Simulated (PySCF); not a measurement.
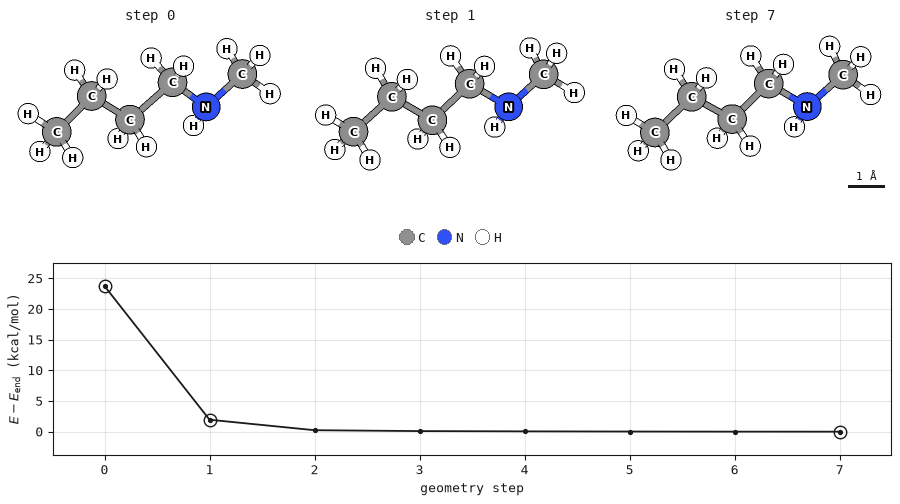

Frames of a relaxation of C$_{5}$H$_{13}$N, marked on the history of the run. The picture is a ball-and-stick view, seen at a tilt.

The start comes from MMFF94s. Its atoms were then displaced at random by about 0.03 Å.

Method: PySCF, PBE0-D3(BJ)/def2-SVP geometry optimisation, gas phase. 

> What happens along the run?

The atom that moves furthest after the best rigid fit is an H atom (0.13 Å). By element the largest moves are H 0.13 Å, C 0.12 Å, N 0.05 Å. Some distances before and after: C–C 1.671 → 1.518 Å, C–H 1.037 → 1.106 Å, C–C 1.461 → 1.520 Å, C–N 1.387 → 1.442 Å. Bond angles that change, for instance: C–C–H 99.1° → 109.2°, N–C–H 117.5° → 108.1°, C–C–H 119.6° → 111.3°. After 7 geometry steps the energy has fallen by 23.7 kcal/mol. From step 0 to 1: an H atom moves most (0.16 Å), energy −21.8 kcal/mol. From step 1 to 7: an H atom moves most (0.15 Å), energy −1.95 kcal/mol.

```json
{"step": "0", "E − E(0), kcal/mol": "0.00"}
{"step": "1", "E − E(0), kcal/mol": "-21.80"}
{"step": "2", "E − E(0), kcal/mol": "-23.50"}
{"step": "3", "E − E(0), kcal/mol": "-23.65"}
{"step": "4", "E − E(0), kcal/mol": "-23.69"}
{"step": "5", "E − E(0), kcal/mol": "-23.72"}
{"step": "6", "E − E(0), kcal/mol": "-23.74"}
{"step": "7", "E − E(0), kcal/mol": "-23.74"}
```

Cost: the PBE0-D3(BJ)/def2-SVP geometry optimisation behind this (19 atoms in its input) took 66 s on one thread of Arm Neoverse V1, with a peak memory of 0.64 GiB. The host was shared, so the time is rough.
